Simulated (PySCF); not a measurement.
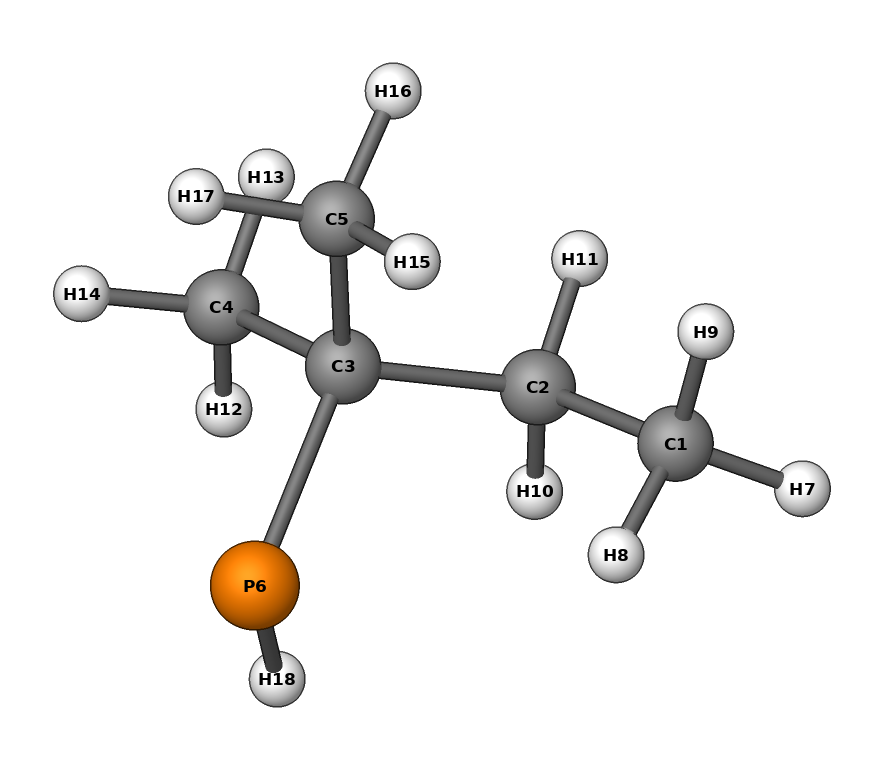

The questions are on Hirshfeld charges. The species has charge −1 and is a spin singlet. The geometry was computed by an optimisation with GFN2-xTB. No frequency run is at hand to confirm it as a minimum. Properties computed with PBE0/pcSseg-1, gas phase (PySCF 2.14.0).

Question: Which atom carries the highest charge (most positive or least negative)?

Answer: H10, H12, H15, H17 (0.02 e).

Question: And the lowest?

Answer: P6 (−0.46 e).

Give the Hirshfeld charges atom by atom.

```csv
atom,value (e)
C1,−0.15
C2,−0.08
C3,−0.03
C4,−0.15
C5,−0.14
P6,−0.46
H7,0.01
H8,0.00
H9,0.01
H10,0.02
H11,0.00
H12,0.02
H13,0.00
H14,0.01
H15,0.02
H16,0.01
H17,0.02
H18,−0.10
```

The geometry is semi-empirical. Around P such bond lengths and angles can be off by a tenth of an ångström or more and by several degrees, and values that hang on the shape move with them.

Time and hardware: the PBE0/pcSseg-1 NMR shielding run behind this (18 atoms in its input) took 99 s (wall time) on one thread (processor not recorded).
